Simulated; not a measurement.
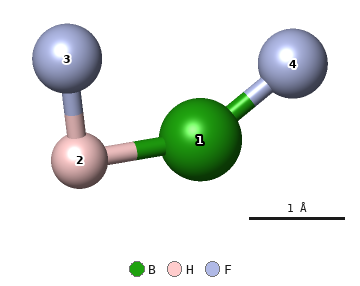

Figure 1. The starting structure (ball-and-stick view, seen at an oblique angle; atoms are numbered from 1 in the order of the input).

**Molecular dynamics of BHF2 (part 1 of 3)**

The run: molecular dynamics of BHF2. Method and program: RKS PBE0/def2-mTZVP.

It belongs to a series of runs on one base structure; here: dynamics from the highest image of the converged band. Figures and captions count atoms from 1; the log counts them from 0 in places.

## Input file
```yaml
crystal:
  periodic: [false, false, false]
  atoms:
    - { symbol: B, position_ang: [-0.324698, 0.0, 0.336348] }
    - { symbol: H, position_ang: [0.856995, 5.0e-06, 1.023294] }
    - { symbol: F, position_ang: [1.510163, -4.0e-06, 0.071052] }
    - { symbol: F, position_ang: [-0.91876, 0.0, -0.781893] }
basis:
  gaussian: { orbitals: def2-mTZVP }
hamiltonian:
  xc: pbe0
md:
  timestep: 0.5
  n_steps: 200
  ensemble: nve
  temperature: 300.0
  initial_velocities: maxwell_boltzmann
  seed: 7324
```

Launch command:
```bash
dft run input.yaml --threads 1 --pin off --max-ram 2048MiB --backend cpu --events-out ev --progress --plain --runs-dir out
```

## What the program printed
```
Engine: dft, x86_64-unknown-linux-gnu
Functional definition: PBE0
  parameter a = 0.25
  parameter kappa = 0.804
  parameter beta = 0.06672455060314922
  exchange = (1 - a)*pbe_x(kappa = kappa, mu = beta*pi^2/3) + a*exact_x
  correlation = pbe_c(beta = beta)
504 factors; their error is unknown
mean field evaluation 1: about -6118.6318 eV, gradient 4.0e1 eV
mean field evaluation 2: about -6110.3142 eV, gradient 8.4e1 eV
mean field evaluation 4: about -6120.9294 eV, gradient 3.8e0 eV
mean field evaluation 8: about -6120.9717 eV, gradient 1.7e-2 eV
mean field -6120.97165270 eV, -224.9415592931 hartree, gradient 1.5e-5 eV, S^2 0.000000; 0 other end points of the search recorded, 0 dependent functions left out
the calculation of the forces begins
reference -6120.97167556 eV, -224.9415601332 hartree; 12, 12 occupied and 48, 48 virtual orbitals, 504 factors
md step     0: t =     0.00 fs  T =   300.0 K  F+E_penalty+E_count = -6120.97165270 eV  E_kin = 0.077556 eV  conserved = -6120.89409670 eV  (25 SCF iters)
these checks for a lower state are left out or cut short: starts, cluster_reference, orbital_swaps, neighbouring_geometries, increment
504 factors; their error is unknown
mean field evaluation 16: about -6120.9479 eV, gradient 6.5e-1 eV
mean field -6120.97109978 eV, -224.9415389739 hartree, gradient 2.5e-5 eV, S^2 0.000000; 0 other end points of the search recorded, 0 dependent functions left out
the calculation of the forces begins
reference -6120.97112264 eV, -224.9415398139 hartree; 12, 12 occupied and 48, 48 virtual orbitals, 504 factors
md step     1: t =     0.50 fs  T =   297.9 K  F+E_penalty+E_count = -6120.97109978 eV  E_kin = 0.077007 eV  conserved = -6120.89409283 eV  (27 SCF iters)
[... from here on the SCF iterations and repeated set-up lines of each step are left out, up to the last step ...]
md step     2: t =     1.00 fs  T =   290.3 K  F+E_penalty+E_count = -6120.96912995 eV  E_kin = 0.075051 eV  conserved = -6120.89407883 eV  (27 SCF iters)
md step     3: t =     1.50 fs  T =   278.2 K  F+E_penalty+E_count = -6120.96596682 eV  E_kin = 0.071910 eV  conserved = -6120.89405654 eV  (27 SCF iters)
md step     4: t =     2.00 fs  T =   262.8 K  F+E_penalty+E_count = -6120.96196556 eV  E_kin = 0.067937 eV  conserved = -6120.89402886 eV  (27 SCF iters)
md step     5: t =     2.50 fs  T =   245.9 K  F+E_penalty+E_count = -6120.95756858 eV  E_kin = 0.063570 eV  conserved = -6120.89399890 eV  (27 SCF iters)
md step     6: t =     3.00 fs  T =   229.3 K  F+E_penalty+E_count = -6120.95325329 eV  E_kin = 0.059283 eV  conserved = -6120.89397032 eV  (27 SCF iters)
md step     7: t =     3.50 fs  T =   214.8 K  F+E_penalty+E_count = -6120.94947566 eV  E_kin = 0.055529 eV  conserved = -6120.89394645 eV  (27 SCF iters)
md step     8: t =     4.00 fs  T =   203.8 K  F+E_penalty+E_count = -6120.94661735 eV  E_kin = 0.052687 eV  conserved = -6120.89393011 eV  (27 SCF iters)
md step     9: t =     4.50 fs  T =   197.3 K  F+E_penalty+E_count = -6120.94494148 eV  E_kin = 0.051018 eV  conserved = -6120.89392336 eV  (27 SCF iters)
md step    10: t =     5.00 fs  T =   195.9 K  F+E_penalty+E_count = -6120.94456156 eV  E_kin = 0.050634 eV  conserved = -6120.89392719 eV  (27 SCF iters)
md step    11: t =     5.50 fs  T =   199.2 K  F+E_penalty+E_count = -6120.94542742 eV  E_kin = 0.051486 eV  conserved = -6120.89394135 eV  (27 SCF iters)
md step    12: t =     6.00 fs  T =   206.4 K  F+E_penalty+E_count = -6120.94733097 eV  E_kin = 0.053366 eV  conserved = -6120.89396467 eV  (27 SCF iters)
md step    13: t =     6.50 fs  T =   216.4 K  F+E_penalty+E_count = -6120.94993140 eV  E_kin = 0.055937 eV  conserved = -6120.89399430 eV  (26 SCF iters)
md step    14: t =     7.00 fs  T =   227.4 K  F+E_penalty+E_count = -6120.95280295 eV  E_kin = 0.058777 eV  conserved = -6120.89402612 eV  (27 SCF iters)
md step    15: t =     7.50 fs  T =   237.7 K  F+E_penalty+E_count = -6120.95550349 eV  E_kin = 0.061449 eV  conserved = -6120.89405464 eV  (27 SCF iters)
md step    16: t =     8.00 fs  T =   246.0 K  F+E_penalty+E_count = -6120.95766320 eV  E_kin = 0.063590 eV  conserved = -6120.89407322 eV  (27 SCF iters)
md step    17: t =     8.50 fs  T =   251.5 K  F+E_penalty+E_count = -6120.95908761 eV  E_kin = 0.065013 eV  conserved = -6120.89407494 eV  (27 SCF iters)
md step    18: t =     9.00 fs  T =   254.5 K  F+E_penalty+E_count = -6120.95985935 eV  E_kin = 0.065805 eV  conserved = -6120.89405444 eV  (23 SCF iters)
md step    19: t =     9.50 fs  T =   256.8 K  F+E_penalty+E_count = -6120.96040809 eV  E_kin = 0.066397 eV  conserved = -6120.89401140 eV  (27 SCF iters)
md step    20: t =    10.00 fs  T =   261.3 K  F+E_penalty+E_count = -6120.96150083 eV  E_kin = 0.067547 eV  conserved = -6120.89395340 eV  (27 SCF iters)
md step    21: t =    10.50 fs  T =   271.6 K  F+E_penalty+E_count = -6120.96410796 eV  E_kin = 0.070211 eV  conserved = -6120.89389709 eV  (27 SCF iters)
md step    22: t =    11.00 fs  T =   291.2 K  F+E_penalty+E_count = -6120.96913593 eV  E_kin = 0.075271 eV  conserved = -6120.89386473 eV  (27 SCF iters)
md step    23: t =    11.50 fs  T =   321.9 K  F+E_penalty+E_count = -6120.97709092 eV  E_kin = 0.083217 eV  conserved = -6120.89387408 eV  (27 SCF iters)
md step    24: t =    12.00 fs  T =   363.2 K  F+E_penalty+E_count = -6120.98781787 eV  E_kin = 0.093890 eV  conserved = -6120.89392837 eV  (27 SCF iters)
md step    25: t =    12.50 fs  T =   411.8 K  F+E_penalty+E_count = -6121.00046579 eV  E_kin = 0.106454 eV  conserved = -6120.89401170 eV  (27 SCF iters)
md step    26: t =    13.00 fs  T =   462.8 K  F+E_penalty+E_count = -6121.01374079 eV  E_kin = 0.119646 eV  conserved = -6120.89409495 eV  (26 SCF iters)
md step    27: t =    13.50 fs  T =   511.4 K  F+E_penalty+E_count = -6121.02635770 eV  E_kin = 0.132209 eV  conserved = -6120.89414836 eV  (26 SCF iters)
md step    28: t =    14.00 fs  T =   554.5 K  F+E_penalty+E_count = -6121.03749935 eV  E_kin = 0.143346 eV  conserved = -6120.89415372 eV  (25 SCF iters)
md step    29: t =    14.50 fs  T =   591.8 K  F+E_penalty+E_count = -6121.04710041 eV  E_kin = 0.152991 eV  conserved = -6120.89410991 eV  (27 SCF iters)
md step    30: t =    15.00 fs  T =   626.0 K  F+E_penalty+E_count = -6121.05586899 eV  E_kin = 0.161838 eV  conserved = -6120.89403075 eV  (27 SCF iters)
md step    31: t =    15.50 fs  T =   662.0 K  F+E_penalty+E_count = -6121.06506924 eV  E_kin = 0.171129 eV  conserved = -6120.89394009 eV  (26 SCF iters)
md step    32: t =    16.00 fs  T =   705.1 K  F+E_penalty+E_count = -6121.07614626 eV  E_kin = 0.182281 eV  conserved = -6120.89386541 eV  (27 SCF iters)
md step    33: t =    16.50 fs  T =   759.9 K  F+E_penalty+E_count = -6121.09029043 eV  E_kin = 0.196458 eV  conserved = -6120.89383284 eV  (27 SCF iters)
md step    34: t =    17.00 fs  T =   828.4 K  F+E_penalty+E_count = -6121.10802651 eV  E_kin = 0.214165 eV  conserved = -6120.89386186 eV  (27 SCF iters)
md step    35: t =    17.50 fs  T =   908.9 K  F+E_penalty+E_count = -6121.12891727 eV  E_kin = 0.234959 eV  conserved = -6120.89395848 eV  (27 SCF iters)
md step    36: t =    18.00 fs  T =   995.6 K  F+E_penalty+E_count = -6121.15149387 eV  E_kin = 0.257388 eV  conserved = -6120.89410560 eV  (23 SCF iters)
md step    37: t =    18.50 fs  T =  1080.4 K  F+E_penalty+E_count = -6121.17355126 eV  E_kin = 0.279295 eV  conserved = -6120.89425602 eV  (27 SCF iters)
md step    38: t =    19.00 fs  T =  1154.9 K  F+E_penalty+E_count = -6121.19289598 eV  E_kin = 0.298557 eV  conserved = -6120.89433850 eV  (26 SCF iters)
md step    39: t =    19.50 fs  T =  1215.1 K  F+E_penalty+E_count = -6121.20842140 eV  E_kin = 0.314131 eV  conserved = -6120.89429009 eV  (26 SCF iters)
md step    40: t =    20.00 fs  T =  1264.5 K  F+E_penalty+E_count = -6121.22100160 eV  E_kin = 0.326891 eV  conserved = -6120.89411056 eV  (26 SCF iters)
md step    41: t =    20.50 fs  T =  1313.3 K  F+E_penalty+E_count = -6121.23341279 eV  E_kin = 0.339515 eV  conserved = -6120.89389733 eV  (26 SCF iters)
md step    42: t =    21.00 fs  T =  1373.3 K  F+E_penalty+E_count = -6121.24883907 eV  E_kin = 0.355038 eV  conserved = -6120.89380104 eV  (26 SCF iters)
md step    43: t =    21.50 fs  T =  1449.6 K  F+E_penalty+E_count = -6121.26866842 eV  E_kin = 0.374760 eV  conserved = -6120.89390843 eV  (27 SCF iters)
md step    44: t =    22.00 fs  T =  1536.1 K  F+E_penalty+E_count = -6121.29126736 eV  E_kin = 0.397107 eV  conserved = -6120.89416004 eV  (27 SCF iters)
md step    45: t =    22.50 fs  T =  1618.8 K  F+E_penalty+E_count = -6121.31287851 eV  E_kin = 0.418481 eV  conserved = -6120.89439724 eV  (27 SCF iters)
md step    46: t =    23.00 fs  T =  1684.5 K  F+E_penalty+E_count = -6121.32996797 eV  E_kin = 0.435481 eV  conserved = -6120.89448715 eV  (26 SCF iters)
md step    47: t =    23.50 fs  T =  1728.4 K  F+E_penalty+E_count = -6121.34122925 eV  E_kin = 0.446828 eV  conserved = -6120.89440165 eV  (27 SCF iters)
md step    48: t =    24.00 fs  T =  1755.6 K  F+E_penalty+E_count = -6121.34805183 eV  E_kin = 0.453847 eV  conserved = -6120.89420443 eV  (26 SCF iters)
md step    49: t =    24.50 fs  T =  1777.7 K  F+E_penalty+E_count = -6121.35357337 eV  E_kin = 0.459579 eV  conserved = -6120.89399447 eV  (26 SCF iters)
md step    50: t =    25.00 fs  T =  1807.5 K  F+E_penalty+E_count = -6121.36113980 eV  E_kin = 0.467282 eV  conserved = -6120.89385802 eV  (27 SCF iters)
md step    51: t =    25.50 fs  T =  1853.2 K  F+E_penalty+E_count = -6121.37292415 eV  E_kin = 0.479078 eV  conserved = -6120.89384595 eV  (27 SCF iters)
md step    52: t =    26.00 fs  T =  1915.3 K  F+E_penalty+E_count = -6121.38909989 eV  E_kin = 0.495134 eV  conserved = -6120.89396594 eV  (26 SCF iters)
md step    53: t =    26.50 fs  T =  1986.5 K  F+E_penalty+E_count = -6121.40772498 eV  E_kin = 0.513547 eV  conserved = -6120.89417807 eV  (26 SCF iters)
md step    54: t =    27.00 fs  T =  2054.0 K  F+E_penalty+E_count = -6121.42540653 eV  E_kin = 0.531012 eV  conserved = -6120.89439459 eV  (23 SCF iters)
md step    55: t =    27.50 fs  T =  2105.1 K  F+E_penalty+E_count = -6121.43871283 eV  E_kin = 0.544214 eV  conserved = -6120.89449932 eV  (24 SCF iters)
md step    56: t =    28.00 fs  T =  2133.6 K  F+E_penalty+E_count = -6121.44597557 eV  E_kin = 0.551571 eV  conserved = -6120.89440437 eV  (23 SCF iters)
md step    57: t =    28.50 fs  T =  2144.7 K  F+E_penalty+E_count = -6121.44858111 eV  E_kin = 0.554450 eV  conserved = -6120.89413119 eV  (24 SCF iters)
md step    58: t =    29.00 fs  T =  2153.5 K  F+E_penalty+E_count = -6121.45057125 eV  E_kin = 0.556728 eV  conserved = -6120.89384277 eV  (24 SCF iters)
md step    59: t =    29.50 fs  T =  2175.6 K  F+E_penalty+E_count = -6121.45618222 eV  E_kin = 0.562435 eV  conserved = -6120.89374718 eV  (24 SCF iters)
md step    60: t =    30.00 fs  T =  2216.0 K  F+E_penalty+E_count = -6121.46680505 eV  E_kin = 0.572886 eV  conserved = -6120.89391912 eV  (23 SCF iters)
md step    61: t =    30.50 fs  T =  2265.5 K  F+E_penalty+E_count = -6121.47990558 eV  E_kin = 0.585677 eV  conserved = -6120.89422896 eV  (25 SCF iters)
md step    62: t =    31.00 fs  T =  2307.2 K  F+E_penalty+E_count = -6121.49090996 eV  E_kin = 0.596448 eV  conserved = -6120.89446154 eV  (24 SCF iters)
md step    63: t =    31.50 fs  T =  2328.2 K  F+E_penalty+E_count = -6121.49637351 eV  E_kin = 0.601885 eV  conserved = -6120.89448883 eV  (25 SCF iters)
md step    64: t =    32.00 fs  T =  2327.2 K  F+E_penalty+E_count = -6121.49594587 eV  E_kin = 0.601618 eV  conserved = -6120.89432835 eV  (27 SCF iters)
md step    65: t =    32.50 fs  T =  2313.5 K  F+E_penalty+E_count = -6121.49217609 eV  E_kin = 0.598088 eV  conserved = -6120.89408784 eV  (27 SCF iters)
md step    66: t =    33.00 fs  T =  2301.6 K  F+E_penalty+E_count = -6121.48888829 eV  E_kin = 0.595003 eV  conserved = -6120.89388558 eV  (26 SCF iters)
md step    67: t =    33.50 fs  T =  2303.6 K  F+E_penalty+E_count = -6121.48931827 eV  E_kin = 0.595515 eV  conserved = -6120.89380345 eV  (26 SCF iters)
md step    68: t =    34.00 fs  T =  2324.4 K  F+E_penalty+E_count = -6121.49478641 eV  E_kin = 0.600915 eV  conserved = -6120.89387179 eV  (26 SCF iters)
md step    69: t =    34.50 fs  T =  2360.1 K  F+E_penalty+E_count = -6121.50419928 eV  E_kin = 0.610132 eV  conserved = -6120.89406700 eV  (26 SCF iters)
md step    70: t =    35.00 fs  T =  2398.8 K  F+E_penalty+E_count = -6121.51444523 eV  E_kin = 0.620134 eV  conserved = -6120.89431147 eV  (26 SCF iters)
md step    71: t =    35.50 fs  T =  2426.0 K  F+E_penalty+E_count = -6121.52166157 eV  E_kin = 0.627176 eV  conserved = -6120.89448533 eV  (26 SCF iters)
md step    72: t =    36.00 fs  T =  2431.8 K  F+E_penalty+E_count = -6121.52312915 eV  E_kin = 0.628658 eV  conserved = -6120.89447147 eV  (26 SCF iters)
md step    73: t =    36.50 fs  T =  2416.8 K  F+E_penalty+E_count = -6121.51904214 eV  E_kin = 0.624803 eV  conserved = -6120.89423885 eV  (23 SCF iters)
md step    74: t =    37.00 fs  T =  2394.3 K  F+E_penalty+E_count = -6121.51289625 eV  E_kin = 0.618987 eV  conserved = -6120.89390947 eV  (26 SCF iters)
md step    75: t =    37.50 fs  T =  2382.3 K  F+E_penalty+E_count = -6121.50959176 eV  E_kin = 0.615882 eV  conserved = -6120.89371006 eV  (26 SCF iters)
md step    76: t =    38.00 fs  T =  2391.6 K  F+E_penalty+E_count = -6121.51207929 eV  E_kin = 0.618288 eV  conserved = -6120.89379117 eV  (27 SCF iters)
md step    77: t =    38.50 fs  T =  2417.9 K  F+E_penalty+E_count = -6121.51916729 eV  E_kin = 0.625081 eV  conserved = -6120.89408641 eV  (26 SCF iters)
md step    78: t =    39.00 fs  T =  2445.1 K  F+E_penalty+E_count = -6121.52648461 eV  E_kin = 0.632109 eV  conserved = -6120.89437596 eV  (26 SCF iters)
md step    79: t =    39.50 fs  T =  2457.2 K  F+E_penalty+E_count = -6121.52970451 eV  E_kin = 0.635226 eV  conserved = -6120.89447807 eV  (26 SCF iters)
md step    80: t =    40.00 fs  T =  2448.3 K  F+E_penalty+E_count = -6121.52728984 eV  E_kin = 0.632926 eV  conserved = -6120.89436366 eV  (26 SCF iters)
md step    81: t =    40.50 fs  T =  2424.9 K  F+E_penalty+E_count = -6121.52102016 eV  E_kin = 0.626894 eV  conserved = -6120.89412630 eV  (26 SCF iters)
md step    82: t =    41.00 fs  T =  2401.1 K  F+E_penalty+E_count = -6121.51461866 eV  E_kin = 0.620724 eV  conserved = -6120.89389471 eV  (26 SCF iters)
md step    83: t =    41.50 fs  T =  2390.5 K  F+E_penalty+E_count = -6121.51175175 eV  E_kin = 0.617983 eV  conserved = -6120.89376908 eV  (26 SCF iters)
md step    84: t =    42.00 fs  T =  2400.7 K  F+E_penalty+E_count = -6121.51441597 eV  E_kin = 0.620619 eV  conserved = -6120.89379712 eV  (26 SCF iters)
md step    85: t =    42.50 fs  T =  2429.9 K  F+E_penalty+E_count = -6121.52215305 eV  E_kin = 0.628183 eV  conserved = -6120.89397004 eV  (26 SCF iters)
md step    86: t =    43.00 fs  T =  2467.8 K  F+E_penalty+E_count = -6121.53219856 eV  E_kin = 0.637976 eV  conserved = -6120.89422232 eV  (26 SCF iters)
md step    87: t =    43.50 fs  T =  2499.3 K  F+E_penalty+E_count = -6121.54055776 eV  E_kin = 0.646119 eV  conserved = -6120.89443916 eV  (26 SCF iters)
md step    88: t =    44.00 fs  T =  2511.8 K  F+E_penalty+E_count = -6121.54383793 eV  E_kin = 0.649346 eV  conserved = -6120.89449177 eV  (27 SCF iters)
md step    89: t =    44.50 fs  T =  2502.3 K  F+E_penalty+E_count = -6121.54122126 eV  E_kin = 0.646906 eV  conserved = -6120.89431515 eV  (27 SCF iters)
md step    90: t =    45.00 fs  T =  2481.0 K  F+E_penalty+E_count = -6121.53537472 eV  E_kin = 0.641383 eV  conserved = -6120.89399124 eV  (27 SCF iters)
md step    91: t =    45.50 fs  T =  2465.5 K  F+E_penalty+E_count = -6121.53113053 eV  E_kin = 0.637392 eV  conserved = -6120.89373834 eV  (23 SCF iters)
md step    92: t =    46.00 fs  T =  2469.7 K  F+E_penalty+E_count = -6121.53222565 eV  E_kin = 0.638476 eV  conserved = -6120.89374963 eV  (25 SCF iters)
md step    93: t =    46.50 fs  T =  2492.9 K  F+E_penalty+E_count = -6121.53847818 eV  E_kin = 0.644462 eV  conserved = -6120.89401582 eV  (27 SCF iters)
md step    94: t =    47.00 fs  T =  2520.5 K  F+E_penalty+E_count = -6121.54592182 eV  E_kin = 0.651588 eV  conserved = -6120.89433397 eV  (26 SCF iters)
md step    95: t =    47.50 fs  T =  2534.7 K  F+E_penalty+E_count = -6121.54977440 eV  E_kin = 0.655282 eV  conserved = -6120.89449198 eV  (26 SCF iters)
md step    96: t =    48.00 fs  T =  2526.7 K  F+E_penalty+E_count = -6121.54761539 eV  E_kin = 0.653195 eV  conserved = -6120.89442076 eV  (26 SCF iters)
md step    97: t =    48.50 fs  T =  2500.1 K  F+E_penalty+E_count = -6121.54051698 eV  E_kin = 0.646323 eV  conserved = -6120.89419403 eV  (26 SCF iters)
md step    98: t =    49.00 fs  T =  2468.1 K  F+E_penalty+E_count = -6121.53199688 eV  E_kin = 0.638054 eV  conserved = -6120.89394255 eV  (26 SCF iters)
md step    99: t =    49.50 fs  T =  2445.6 K  F+E_penalty+E_count = -6121.52600907 eV  E_kin = 0.632230 eV  conserved = -6120.89377900 eV  (26 SCF iters)
md step   100: t =    50.00 fs  T =  2442.3 K  F+E_penalty+E_count = -6121.52514282 eV  E_kin = 0.631378 eV  conserved = -6120.89376526 eV  (27 SCF iters)
md step   101: t =    50.50 fs  T =  2459.0 K  F+E_penalty+E_count = -6121.52960787 eV  E_kin = 0.635702 eV  conserved = -6120.89390567 eV  (26 SCF iters)
md step   102: t =    51.00 fs  T =  2487.3 K  F+E_penalty+E_count = -6121.53716375 eV  E_kin = 0.643017 eV  conserved = -6120.89414672 eV  (27 SCF iters)
md step   103: t =    51.50 fs  T =  2512.8 K  F+E_penalty+E_count = -6121.54400240 eV  E_kin = 0.649621 eV  conserved = -6120.89438162 eV  (27 SCF iters)
md step   104: t =    52.00 fs  T =  2522.0 K  F+E_penalty+E_count = -6121.54646416 eV  E_kin = 0.651986 eV  conserved = -6120.89447798 eV  (27 SCF iters)
md step   105: t =    52.50 fs  T =  2509.4 K  F+E_penalty+E_count = -6121.54308516 eV  E_kin = 0.648737 eV  conserved = -6120.89434804 eV  (26 SCF iters)
md step   106: t =    53.00 fs  T =  2482.7 K  F+E_penalty+E_count = -6121.53586627 eV  E_kin = 0.641828 eV  conserved = -6120.89403873 eV  (26 SCF iters)
md step   107: t =    53.50 fs  T =  2459.1 K  F+E_penalty+E_count = -6121.52946747 eV  E_kin = 0.635717 eV  conserved = -6120.89375040 eV  (25 SCF iters)
md step   108: t =    54.00 fs  T =  2454.3 K  F+E_penalty+E_count = -6121.52818664 eV  E_kin = 0.634485 eV  conserved = -6120.89370143 eV  (24 SCF iters)
md step   109: t =    54.50 fs  T =  2471.1 K  F+E_penalty+E_count = -6121.53275483 eV  E_kin = 0.638822 eV  conserved = -6120.89393277 eV  (23 SCF iters)
md step   110: t =    55.00 fs  T =  2496.8 K  F+E_penalty+E_count = -6121.53974148 eV  E_kin = 0.645474 eV  conserved = -6120.89426779 eV  (24 SCF iters)
```

The PBE0/def2-mTZVP dynamics run behind this (4 atoms in its input) needed 2 min on one thread of Intel Xeon Platinum 8488C (Sapphire Rapids), with a peak memory of 0.12 GiB. The host was shared with other jobs. The program was a development build.
